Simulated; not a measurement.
## Nudged elastic band of CH6B2ClFSi (part 2 of 2)

CH6B2ClFSi; RKS PBE-D4/STO-3G. It belongs to a series of runs on one base structure; here: band between the two ends.

Geometry of the input (Å):
```
C  0.9005  -1.7954  -0.0735
B  0.0253  -0.7530  -0.8749
Cl -1.3764  -1.4010  -1.8160
B  0.1383  0.9125  -0.7581
F  0.7708  1.6915  -1.6293
Si -0.7604  1.7139  0.8462
H  0.4973  -1.8725  0.9596
H  0.8758  -2.8125  -0.5051
H  1.9536  -1.4722  0.0262
H  0.1649  1.7081  1.9736
H  -1.9226  0.9342  1.2465
H  -1.1898  3.0911  0.6387
```

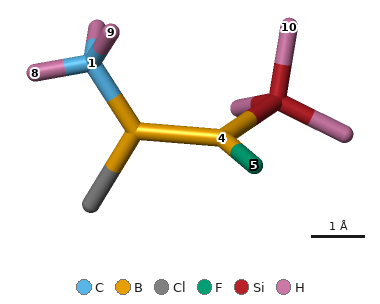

Figure 1. The input geometry (stick view, seen at a tilt; atoms are numbered from 1 in the order of the input).

The program's output, continued
```
NEB iter  39: max|band force component| = 1.010e-1 eV/Å  barrier→ = 0.0060 eV  barrier← = 0.0050 eV  CI = image 4  Δτ_max = 0.0494 Å  (117 SCF iters)
the calculation of the forces begins
reference -25293.82513655 eV, -929.5309289979 hartree; 31, 31 occupied and 13, 13 virtual orbitals, 613 factors
613 factors; integrals over basis functions are off by at most 3.5e-5 eV
mean field evaluation 1536: about -25293.8237 eV, gradient 9.3e-3 eV
mean field -25293.82365951 eV, -929.5308747176 hartree, gradient 1.8e-5 eV, S^2 0.000000; 1 other end points of the search recorded, 0 dependent functions left out
the calculation of the forces begins
reference -25293.82368505 eV, -929.5308756563 hartree; 31, 31 occupied and 13, 13 virtual orbitals, 613 factors
NEB iter  40: max|band force component| = 3.896e-2 eV/Å  barrier→ = 0.0041 eV  barrier← = 0.0031 eV  CI = image 4  Δτ_max = 0.0000 Å  (240 SCF iters)
```

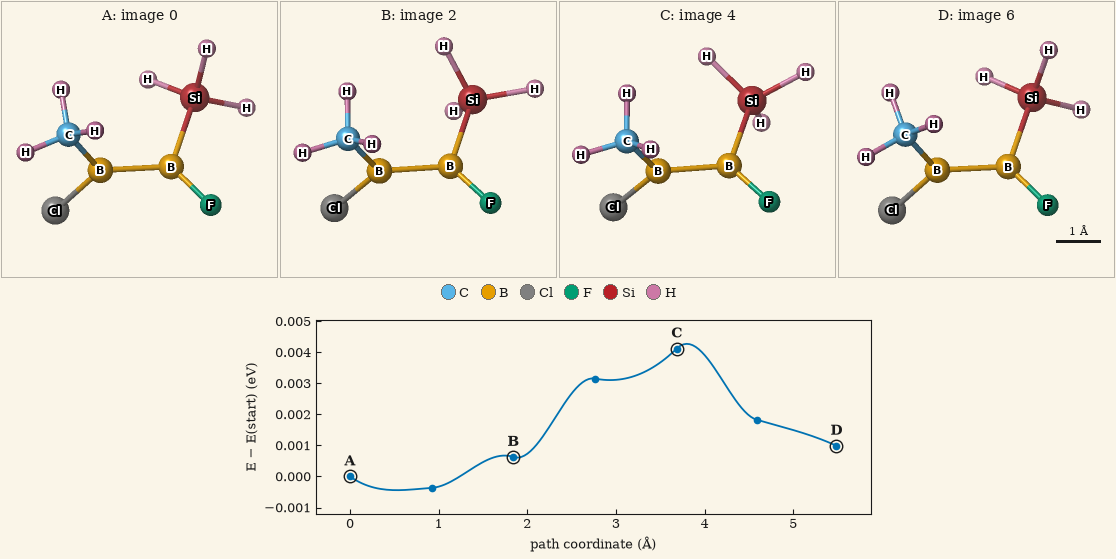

Figure 2. Images of the last band (counted from 0; ball-and-stick, seen at a tilt) above the energy along the path; the line is a cubic interpolation that uses the forces. The highest image is number 4, 0.004 eV above the start and 0.003 eV above the end (the climbing image); the end lies 0.001 eV above the start. The path is 5.49 Å long. The band converged in 40 iterations.

```
WARN: NEB: the barrier is in doubt: the path turns back at the climbing image. Check it with more images (neb.images), a lower neb.f_tol or relaxed end points
Total energy: -25294.10267937 eV, -929.5411285082 hartree
Atom 0 at     1.133588    -1.742484    -0.179814 Å, force     0.001354     0.016526     0.005782 eV/Å
Atom 1 at    -0.001664    -0.812317    -0.763233 Å, force     0.016766    -0.000260     0.011986 eV/Å
Atom 2 at    -1.510106    -1.606396    -1.362741 Å, force    -0.010342    -0.004901    -0.012127 eV/Å
Atom 3 at    -0.012266     0.863156    -0.717240 Å, force    -0.006501     0.013369    -0.010714 eV/Å
Atom 4 at     0.509123     1.633130    -1.667919 Å, force    -0.004272    -0.000511     0.000140 eV/Å
Atom 5 at    -0.895722     1.705178     0.874962 Å, force     0.002565    -0.015839     0.001301 eV/Å
Atom 6 at     1.143470    -1.651794     0.927158 Å, force    -0.005083     0.006233     0.002703 eV/Å
Atom 7 at     1.007655    -2.812337    -0.424108 Å, force    -0.005754     0.000248    -0.004367 eV/Å
Atom 8 at     2.134423    -1.413396    -0.521801 Å, force     0.000615    -0.008114     0.005711 eV/Å
Atom 9 at    -1.045509     0.755798     1.967666 Å, force     0.002811     0.000934     0.001481 eV/Å
Atom 10 at    -2.230198     2.172609     0.517897 Å, force    -0.000318    -0.005148     0.002110 eV/Å
Atom 11 at    -0.155693     2.853852     1.383074 Å, force     0.008159    -0.002535    -0.004007 eV/Å
Dipole moment:     0.367924     0.185887     0.057914 e Å
this run last wrote the band of iteration 40 to [file]
```

The last band as extended XYZ (Å, eV, eV/Å)
```
12
Properties=species:S:1:pos:R:3:forces:R:3 image=0 energy=-25294.10678
C     0.9005   -1.7954   -0.0735   -0.0050   0.0062  -0.0081
B     0.0253   -0.7530   -0.8749    0.0079  -0.0101   0.0085
Cl   -1.3764   -1.4010   -1.8160   -0.0034  -0.0014  -0.0048
B     0.1383    0.9125   -0.7581   -0.0068   0.0042   0.0132
F     0.7708    1.6915   -1.6293    0.0045   0.0001  -0.0067
Si   -0.7604    1.7139    0.8462   -0.0020  -0.0008  -0.0003
H     0.4973   -1.8725    0.9596   -0.0004   0.0012  -0.0005
H     0.8758   -2.8125   -0.5051    0.0013  -0.0019   0.0013
H     1.9536   -1.4722    0.0262    0.0011   0.0018  -0.0009
H     0.1649    1.7081    1.9736    0.0000  -0.0002  -0.0010
H    -1.9226    0.9342    1.2465    0.0006   0.0020  -0.0005
H    -1.1898    3.0911    0.6387    0.0021  -0.0011  -0.0003
12
Properties=species:S:1:pos:R:3:forces:R:3 image=1 energy=-25294.10714
C     0.9765   -1.7685   -0.0983    0.0046   0.0009  -0.0053
B     0.0240   -0.7636   -0.8571   -0.0017   0.0008   0.0080
Cl   -1.3795   -1.4557   -1.7612   -0.0019  -0.0012  -0.0016
B     0.0878    0.9070   -0.7413    0.0026   0.0006  -0.0038
F     0.6934    1.6939   -1.6252   -0.0004   0.0008   0.0000
Si   -0.8225    1.6960    0.8611   -0.0010  -0.0009   0.0022
H     0.8249   -1.6548    0.9960   -0.0024  -0.0002   0.0004
H     0.8076   -2.8297   -0.3535   -0.0003  -0.0002   0.0001
H     2.0412   -1.5238   -0.2832   -0.0001  -0.0005   0.0017
H    -0.1002    1.3176    2.0696    0.0004  -0.0001  -0.0002
H    -2.1760    1.1758    0.9969   -0.0002   0.0001  -0.0005
H    -0.9002    3.1508    0.8301    0.0004  -0.0001  -0.0009
12
Properties=species:S:1:pos:R:3:forces:R:3 image=2 energy=-25294.10615
C     1.0887   -1.7297   -0.1705    0.0030  -0.0112  -0.0133
B     0.0136   -0.7717   -0.8195    0.0316  -0.0062   0.0039
Cl   -1.4633   -1.5307   -1.5321   -0.0063  -0.0096  -0.0106
B     0.0249    0.8999   -0.7280   -0.0311   0.0164   0.0386
F     0.5689    1.7011   -1.6382    0.0041  -0.0017  -0.0158
Si   -0.8734    1.6724    0.8915    0.0088   0.0032  -0.0078
H     0.9864   -1.6883    0.9349   -0.0072   0.0080   0.0036
H     0.9851   -2.7875   -0.4723   -0.0051   0.0029   0.0003
H     2.1197   -1.3942   -0.3952   -0.0038   0.0021   0.0042
H    -0.4812    0.9499    2.0938    0.0032  -0.0026  -0.0029
H    -2.3198    1.5410    0.7679    0.0008  -0.0003   0.0003
H    -0.5726    3.0828    1.1016    0.0020  -0.0011  -0.0007
12
Properties=species:S:1:pos:R:3:forces:R:3 image=3 energy=-25294.10362
C     1.1238   -1.6584   -0.1454    0.0082   0.0098  -0.0009
B    -0.0087   -0.8039   -0.8388   -0.0093   0.0005   0.0037
Cl   -1.4235   -1.7032   -1.5181    0.0062   0.0044   0.0150
B    -0.1163    0.8662   -0.8021    0.0013  -0.0020  -0.0126
F     0.2349    1.6646   -1.8053    0.0028   0.0036   0.0148
Si   -0.8322    1.6477    0.9019   -0.0022  -0.0031  -0.0095
H     0.8451   -1.8058    0.9208    0.0003  -0.0039  -0.0028
H     1.2448   -2.6650   -0.5857   -0.0039  -0.0044  -0.0035
H     2.1030   -1.1447   -0.1461    0.0015  -0.0087  -0.0042
H    -0.6341    0.7387    2.0212   -0.0044   0.0015   0.0008
H    -2.2651    1.8944    0.7912    0.0029  -0.0031  -0.0029
H    -0.1946    2.9142    1.2403   -0.0034   0.0054   0.0021
12
Properties=species:S:1:pos:R:3:forces:R:3 image=4 energy=-25294.10265
C     1.1336   -1.7425   -0.1798    0.0014   0.0165   0.0058
B    -0.0017   -0.8123   -0.7632    0.0168  -0.0003   0.0120
Cl   -1.5101   -1.6064   -1.3627   -0.0103  -0.0049  -0.0121
B    -0.0123    0.8632   -0.7172   -0.0065   0.0134  -0.0107
F     0.5091    1.6331   -1.6679   -0.0043  -0.0005   0.0001
Si   -0.8957    1.7052    0.8750    0.0026  -0.0158   0.0013
H     1.1435   -1.6518    0.9272   -0.0051   0.0062   0.0027
H     1.0077   -2.8123   -0.4241   -0.0058   0.0002  -0.0044
H     2.1344   -1.4134   -0.5218    0.0006  -0.0081   0.0057
H    -1.0455    0.7558    1.9677    0.0028   0.0009   0.0015
H    -2.2302    2.1726    0.5179   -0.0003  -0.0051   0.0021
H    -0.1557    2.8539    1.3831    0.0082  -0.0025  -0.0040
12
Properties=species:S:1:pos:R:3:forces:R:3 image=5 energy=-25294.10495
C     1.1027   -1.7025   -0.1163   -0.0004  -0.0006   0.0022
B    -0.0064   -0.8158   -0.8071    0.0013  -0.0004  -0.0053
Cl   -1.4612   -1.6693   -1.4608    0.0011   0.0014   0.0021
B    -0.0678    0.8562   -0.8005   -0.0061  -0.0015  -0.0001
F     0.3519    1.6330   -1.7940    0.0017  -0.0002   0.0006
Si   -0.8448    1.6824    0.8552    0.0027   0.0006  -0.0015
H     0.8994   -1.7321    0.9760    0.0005  -0.0002   0.0003
H     1.1129   -2.7491   -0.4709    0.0002   0.0004  -0.0001
H     2.1157   -1.2734   -0.2333   -0.0004   0.0006   0.0000
H    -1.3338    0.6718    1.7806   -0.0003   0.0001   0.0002
H    -1.9539    2.5764    0.5452    0.0004   0.0001   0.0003
H     0.1625    2.4674    1.5599   -0.0007  -0.0002   0.0015
12
Properties=species:S:1:pos:R:3:forces:R:3 image=6 energy=-25294.10579
C     1.1051   -1.6798   -0.0799   -0.0097   0.0010  -0.0119
B    -0.0256   -0.8361   -0.7906    0.0013  -0.0059   0.0124
Cl   -1.4682   -1.7461   -1.3941    0.0027   0.0020  -0.0018
B    -0.1190    0.8334   -0.8436   -0.0064   0.0067   0.0019
F     0.2416    1.5789   -1.8831    0.0027  -0.0010  -0.0024
Si   -0.8224    1.7038    0.8216   -0.0027  -0.0131  -0.0051
H     0.8074   -1.8567    0.9762   -0.0006   0.0049   0.0025
H     1.2443   -2.6770   -0.5375    0.0019  -0.0036   0.0013
H     2.0787   -1.1576   -0.0555    0.0058   0.0016   0.0004
H    -1.7072    0.8122    1.5569    0.0009   0.0008  -0.0017
H    -1.5465    2.9401    0.5558   -0.0027   0.0059  -0.0012
H     0.2889    2.0299    1.7078    0.0067   0.0007   0.0056
```

Time and hardware: the PBE-D4/STO-3G path search behind this (12 atoms in its input) needed 8.2 min of wall time on one thread (processor not recorded). The command was `dft run input.yaml --threads 1 --pin off --max-ram 2048MiB --backend cpu --events-out ev --progress --plain --runs-dir out`. The program was a development build.
